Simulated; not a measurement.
Run report: BHO₂, geometry relaxation

The run: geometry relaxation of BHO₂. Method and program: UKS B3LYP-D4/def2-TZVP.

It belongs to a series of runs on one base structure; here: end point B relaxed. Figures and captions count atoms from 1; the log counts them from 0 in places.

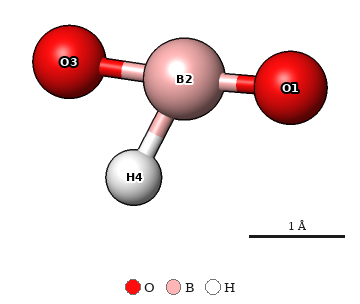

The input geometry (ball-and-stick view, seen at a tilt; atoms are numbered from 1 in the order of the input).

### Key numbers

| quantity | value |
| --- | --- |
| outcome | converged |
| total energy | −4791.1065 eV |
| mean-field energy | −4791.0448 eV |
| largest force (length of the vector) at the end | 0.007 eV/Å |
| hardware | 2 threads of Intel Xeon (Sapphire Rapids), 16 GiB of memory available, shared host |
| wall time | 14 s (CPU time 25 s) |
| peak memory | 0.17 GiB |

### The input
```yaml
crystal:
  periodic: [false, false, false]
  atoms:
    - { symbol: O, position_ang: [-1.54764, 0.51942, 0.44677] }
    - { symbol: B, position_ang: [-0.43362, 0.13634, 0.23734] }
    - { symbol: O, position_ang: [0.79, -0.29075, 0.08821] }
    - { symbol: H, position_ang: [-0.16005, 0.12768, -0.90019] }
magnetization:
  spin_polarized: true
basis:
  gaussian: { orbitals: def2-TZVP }
hamiltonian:
  xc: b3lyp
  dispersion: d4
relax:
  f_tol: 0.02
  max_steps: 50
```

Run as:
```bash
dft run input.yaml --threads 2 --pin off --max-ram 3072MiB --backend cpu --events-out ev --progress --plain --runs-dir out
```

### Output
```
The last accepted step is kept in [file] (removed where the run ends without a failure and the disk answers)
Engine: dft, x86_64-unknown-linux-gnu
Functional definition: B3LYP
  parameter a0 = 0.2
  parameter ax = 0.72
  parameter ac = 0.81
  exchange = (1 - a0 - ax)*slater_x + ax*b88_x + a0*exact_x
  correlation = (1 - ac)*vwn_rpa_c + ac*lyp_c
515 factors; their error is unknown
mean field evaluation 1: about -4781.0774 eV, gradient 4.4e1 eV
mean field evaluation 2: about -4755.5755 eV, gradient 8.9e1 eV
mean field evaluation 4: about -4787.3181 eV, gradient 6.5e0 eV
mean field evaluation 8: about -4787.4899 eV, gradient 1.1e-1 eV
mean field evaluation 16: about -4787.4899 eV, gradient 5.9e-6 eV
mean field -4787.48990673 eV, -175.9370089950 hartree, gradient 5.9e-6 eV, S^2 0.000000; 1 other end points of the search recorded, 0 dependent functions left out
the calculation of the forces begins
reference -4787.49009321 eV, -175.9370158483 hartree; 11, 11 occupied and 88, 88 virtual orbitals, 515 factors
relax step   1: F+E_penalty+E_count = -4787.54693219 eV  Δ(F+E_penalty+E_count) = +0.000e0 eV  max|allowed force component| = 4.562e0 eV/Å  Δτ_max = 0.0000 Å  (46 SCF iters, accepted)
these checks for a lower state are left out or cut short: starts, cluster_reference, orbital_swaps, neighbouring_geometries, increment
515 factors; their error is unknown
mean field -4788.19952769 eV, -175.9630870843 hartree, gradient 1.7e-5 eV, S^2 0.000000; 0 other end points of the search recorded, 0 dependent functions left out
the calculation of the forces begins
reference -4788.19971675 eV, -175.9630940323 hartree; 11, 11 occupied and 88, 88 virtual orbitals, 515 factors
relax step   2: F+E_penalty+E_count = -4788.25681560 eV  Δ(F+E_penalty+E_count) = -7.099e-1 eV  max|allowed force component| = 3.708e0 eV/Å  Δτ_max = 0.0899 Å  (36 SCF iters, accepted)
these checks for a lower state are left out or cut short: starts, cluster_reference, orbital_swaps, neighbouring_geometries, increment
515 factors; their error is unknown
mean field evaluation 32: about -4789.6718 eV, gradient 4.3e-5 eV
mean field -4789.67180708 eV, -176.0171923541 hartree, gradient 2.5e-5 eV, S^2 0.000000; 0 other end points of the search recorded, 0 dependent functions left out
the calculation of the forces begins
reference -4789.67199723 eV, -176.0171993419 hartree; 11, 11 occupied and 88, 88 virtual orbitals, 515 factors
relax step   3: F+E_penalty+E_count = -4789.73293925 eV  Δ(F+E_penalty+E_count) = -1.476e0 eV  max|allowed force component| = 4.973e0 eV/Å  Δτ_max = 0.1961 Å  (35 SCF iters, accepted)
these checks for a lower state are left out or cut short: starts, cluster_reference, orbital_swaps, neighbouring_geometries, increment
515 factors; their error is unknown
mean field -4790.02108839 eV, -176.0300282055 hartree, gradient 2.1e-5 eV, S^2 0.000000; 0 other end points of the search recorded, 0 dependent functions left out
the calculation of the forces begins
reference -4790.02127613 eV, -176.0300351049 hartree; 11, 11 occupied and 88, 88 virtual orbitals, 515 factors
relax step   4: F+E_penalty+E_count = -4790.08273354 eV  Δ(F+E_penalty+E_count) = -3.498e-1 eV  max|allowed force component| = 8.808e0 eV/Å  Δτ_max = 0.1926 Å  (38 SCF iters, accepted)
these checks for a lower state are left out or cut short: starts, cluster_reference, orbital_swaps, neighbouring_geometries, increment
515 factors; their error is unknown
mean field -4790.87197057 eV, -176.0612975487 hartree, gradient 1.4e-5 eV, S^2 0.000000; 0 other end points of the search recorded, 0 dependent functions left out
the calculation of the forces begins
reference -4790.87215701 eV, -176.0613044003 hartree; 11, 11 occupied and 88, 88 virtual orbitals, 515 factors
relax step   5: F+E_penalty+E_count = -4790.93407309 eV  Δ(F+E_penalty+E_count) = -8.513e-1 eV  max|allowed force component| = 1.428e0 eV/Å  Δτ_max = 0.2000 Å  (39 SCF iters, accepted)
these checks for a lower state are left out or cut short: starts, cluster_reference, orbital_swaps, neighbouring_geometries, increment
515 factors; their error is unknown
mean field -4790.97052624 eV, -176.0649194030 hartree, gradient 9.4e-6 eV, S^2 0.000000; 0 other end points of the search recorded, 0 dependent functions left out
the calculation of the forces begins
reference -4790.97071257 eV, -176.0649262502 hartree; 11, 11 occupied and 88, 88 virtual orbitals, 515 factors
relax step   6: F+E_penalty+E_count = -4791.03244570 eV  Δ(F+E_penalty+E_count) = -9.837e-2 eV  max|allowed force component| = 9.180e-1 eV/Å  Δτ_max = 0.0974 Å  (32 SCF iters, accepted)
these checks for a lower state are left out or cut short: starts, cluster_reference, orbital_swaps, neighbouring_geometries, increment
515 factors; their error is unknown
mean field evaluation 64: about -4791.0044 eV, gradient 2.1e-3 eV
mean field -4791.00436772 eV, -176.0661630544 hartree, gradient 9.5e-6 eV, S^2 0.000000; 0 other end points of the search recorded, 0 dependent functions left out
the calculation of the forces begins
reference -4791.00455445 eV, -176.0661699166 hartree; 11, 11 occupied and 88, 88 virtual orbitals, 515 factors
relax step   7: F+E_penalty+E_count = -4791.06637021 eV  Δ(F+E_penalty+E_count) = -3.392e-2 eV  max|allowed force component| = 1.879e0 eV/Å  Δτ_max = 0.0733 Å  (37 SCF iters, accepted)
these checks for a lower state are left out or cut short: starts, cluster_reference, orbital_swaps, neighbouring_geometries, increment
515 factors; their error is unknown
mean field -4791.01929165 eV, -176.0667114986 hartree, gradient 1.9e-5 eV, S^2 0.000000; 0 other end points of the search recorded, 0 dependent functions left out
the calculation of the forces begins
reference -4791.01947896 eV, -176.0667183821 hartree; 11, 11 occupied and 88, 88 virtual orbitals, 515 factors
relax step   8: F+E_penalty+E_count = -4791.08107453 eV  Δ(F+E_penalty+E_count) = -1.470e-2 eV  max|allowed force component| = 2.080e0 eV/Å  Δτ_max = 0.0423 Å  (31 SCF iters, accepted)
these checks for a lower state are left out or cut short: starts, cluster_reference, orbital_swaps, neighbouring_geometries, increment
515 factors; their error is unknown
mean field -4791.04418412 eV, -176.0676262801 hartree, gradient 9.3e-6 eV, S^2 0.000000; 0 other end points of the search recorded, 0 dependent functions left out
the calculation of the forces begins
reference -4791.04437124 eV, -176.0676331567 hartree; 11, 11 occupied and 88, 88 virtual orbitals, 515 factors
relax step   9: F+E_penalty+E_count = -4791.10593991 eV  Δ(F+E_penalty+E_count) = -2.487e-2 eV  max|allowed force component| = 1.152e-1 eV/Å  Δτ_max = 0.0188 Å  (33 SCF iters, accepted)
these checks for a lower state are left out or cut short: starts, cluster_reference, orbital_swaps, neighbouring_geometries, increment
515 factors; their error is unknown
mean field -4791.04456481 eV, -176.0676402701 hartree, gradient 1.1e-5 eV, S^2 0.000000; 0 other end points of the search recorded, 0 dependent functions left out
the calculation of the forces begins
reference -4791.04475187 eV, -176.0676471444 hartree; 11, 11 occupied and 88, 88 virtual orbitals, 515 factors
relax step  10: F+E_penalty+E_count = -4791.10633397 eV  Δ(F+E_penalty+E_count) = -3.941e-4 eV  max|allowed force component| = 2.820e-2 eV/Å  Δτ_max = 0.0073 Å  (32 SCF iters, accepted)
these checks for a lower state are left out or cut short: starts, cluster_reference, orbital_swaps, neighbouring_geometries, increment
515 factors; their error is unknown
mean field -4791.04458960 eV, -176.0676411811 hartree, gradient 2.6e-5 eV, S^2 0.000000; 0 other end points of the search recorded, 0 dependent functions left out
the calculation of the forces begins
reference -4791.04477669 eV, -176.0676480566 hartree; 11, 11 occupied and 88, 88 virtual orbitals, 515 factors
relax step  11: F+E_penalty+E_count = -4791.10635398 eV  Δ(F+E_penalty+E_count) = -2.001e-5 eV  max|allowed force component| = 7.304e-3 eV/Å  Δτ_max = 0.0020 Å  (23 SCF iters, accepted)
515 factors; their error is unknown
mean field evaluation 96: about -4782.2854 eV, gradient 5.3e1 eV
```

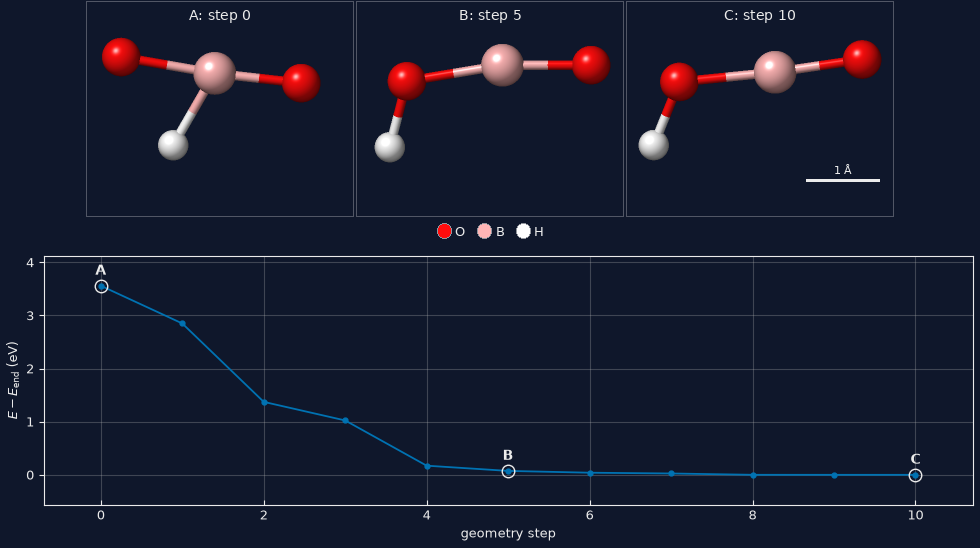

Frames of the relaxation (ball-and-stick view, seen at a tilt) above the curves, on which the letters mark them (the first geometry is step 0 here and step 1 in the log).

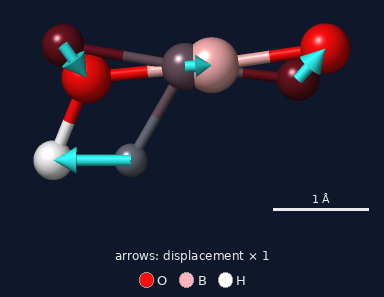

Start (faint) and end (solid) with the displacements as teal arrows, at true length (ball-and-stick view, seen at a tilt). The two geometries are laid on each other by the best rigid fit. The atom that moves furthest after the best rigid fit is H4 (0.82 Å). Largest moves by element: H 0.82 Å, O 0.44 Å, B 0.28 Å. Distances before and after: B2–H4 1.170 → 1.967 Å, O3–H4 1.433 → 0.963 Å, B2–O3 1.305 → 1.324 Å, O1–B2 1.197 → 1.212 Å. New bonds form: O3–H4 (1.43 → 0.96 Å). Bonds break: B2–H4 (1.17 → 1.97 Å). The energy falls by 3.559 eV in 10 geometry steps. Largest force component: 4.6 eV/Å at the start, 0.0073 eV/Å at the end. (Atoms are counted from 1 in the order of the input.)

```
mean field -4791.04458960 eV, -176.0676411811 hartree, gradient 2.6e-5 eV, S^2 0.000000; 1 other end points of the search recorded, 0 dependent functions left out
the calculation of the forces begins
reference -4791.04477669 eV, -176.0676480566 hartree; 11, 11 occupied and 88, 88 virtual orbitals, 515 factors
Total energy: -4791.10654108 eV, -176.0699178559 hartree
Atom 0 at    -1.740047     0.558463     0.827722 Å, force     0.001668    -0.000551    -0.000605 eV/Å
Atom 1 at    -0.689317     0.220985     0.327221 Å, force    -0.000842     0.000343    -0.000521 eV/Å
Atom 2 at     0.479838    -0.159688    -0.164070 Å, force     0.000826     0.000190    -0.006178 eV/Å
Atom 3 at     0.598215    -0.127070    -1.118743 Å, force    -0.001652     0.000018     0.007304 eV/Å
Dipole moment:     0.527776    -0.142426    -0.595859 e Å
```

### Trajectory as extended XYZ (Å, eV, eV/Å), 11 frames, from step=1 to step=11
```
4
Properties=species:S:1:pos:R:3:forces:R:3 step=1 energy=-4787.54693
O    -1.5476    0.5194    0.4468   -3.2239   1.1486   0.0966
B    -0.4336    0.1363    0.2373    1.8405  -1.0187   4.5618
O     0.7900   -0.2908    0.0882   -1.5156   0.7392  -2.4892
H    -0.1600    0.1277   -0.9002    2.8990  -0.8691  -2.1692
4
Properties=species:S:1:pos:R:3:forces:R:3 step=2 energy=-4788.25682
O    -1.5907    0.5322    0.4812   -0.1759   0.0824  -0.2462
B    -0.4466    0.1381    0.2749   -1.4132   0.2154   3.7079
O     0.7651   -0.2784    0.0447   -1.7004   0.8532  -3.0958
H    -0.0791    0.1009   -0.9287    3.2896  -1.1509  -0.3659
4
Properties=species:S:1:pos:R:3:forces:R:3 step=3 energy=-4789.73294
O    -1.6736    0.5569    0.5449    3.8264  -1.3362  -0.4603
B    -0.4824    0.1452    0.3475   -4.9731   1.5452   3.0327
O     0.6992   -0.2452   -0.0777   -2.0518   0.9390  -2.5846
H     0.1054    0.0358   -0.9425    3.1984  -1.1480   0.0121
4
Properties=species:S:1:pos:R:3:forces:R:3 step=4 energy=-4790.08273
O    -1.7182    0.5683    0.6027    3.8060  -1.3664   0.0172
B    -0.5334    0.1580    0.4170   -3.6310   1.2577   0.5663
O     0.6138   -0.2058   -0.1887    1.6178  -1.2269   8.2239
H     0.2864   -0.0278   -0.9588   -1.7928   1.3355  -8.8075
4
Properties=species:S:1:pos:R:3:forces:R:3 step=5 energy=-4790.93407
O    -1.7370    0.5686    0.6844    1.2913  -0.4911   0.3554
B    -0.6001    0.1808    0.4310   -0.9711   0.4138  -0.8340
O     0.5538   -0.1870   -0.1538   -0.5883   0.0987   1.4284
H     0.4319   -0.0697   -1.0895    0.2680  -0.0214  -0.9498
4
Properties=species:S:1:pos:R:3:forces:R:3 step=6 energy=-4791.03245
O    -1.7484    0.5682    0.7419    0.6606  -0.2635   0.3384
B    -0.6356    0.1951    0.4116   -0.4804   0.2445  -0.9180
O     0.5134   -0.1720   -0.1601   -0.2131   0.0325   0.5586
H     0.5193   -0.0986   -1.1213    0.0329  -0.0135   0.0210
4
Properties=species:S:1:pos:R:3:forces:R:3 step=7 energy=-4791.06637
O    -1.7254    0.5553    0.8013   -1.8788   0.5954   0.9972
B    -0.6777    0.2146    0.3549    1.1020  -0.3265  -0.8746
O     0.4664   -0.1550   -0.1618    0.8785  -0.2772  -0.4817
H     0.5854   -0.1222   -1.1223   -0.1017   0.0082   0.3590
4
Properties=species:S:1:pos:R:3:forces:R:3 step=8 energy=-4791.08108
O    -1.7411    0.5583    0.8344    1.2377  -0.3906  -0.6771
B    -0.6792    0.2185    0.3128   -2.0797   0.6544   1.1625
O     0.4765   -0.1588   -0.1601    0.7459  -0.2312  -0.4620
H     0.5924   -0.1253   -1.1150    0.0962  -0.0326  -0.0234
4
Properties=species:S:1:pos:R:3:forces:R:3 step=9 energy=-4791.10594
O    -1.7405    0.5585    0.8299    0.0275  -0.0098  -0.0011
B    -0.6899    0.2211    0.3280   -0.0868   0.0317  -0.0071
O     0.4758   -0.1580   -0.1674    0.0725  -0.0350   0.1152
H     0.6033   -0.1289   -1.1184   -0.0132   0.0132  -0.1070
4
Properties=species:S:1:pos:R:3:forces:R:3 step=10 energy=-4791.10633
O    -1.7397    0.5584    0.8268   -0.0099   0.0032   0.0045
B    -0.6888    0.2208    0.3271    0.0138  -0.0050   0.0005
O     0.4808   -0.1600   -0.1637   -0.0151   0.0036   0.0233
H     0.5964   -0.1265   -1.1181    0.0112  -0.0018  -0.0282
4
Properties=species:S:1:pos:R:3:forces:R:3 step=11 energy=-4791.10635
O    -1.7400    0.5585    0.8277    0.0017  -0.0006  -0.0006
B    -0.6893    0.2210    0.3272   -0.0008   0.0003  -0.0005
O     0.4798   -0.1597   -0.1641    0.0008   0.0002  -0.0062
H     0.5982   -0.1271   -1.1187   -0.0017   0.0000   0.0073
```
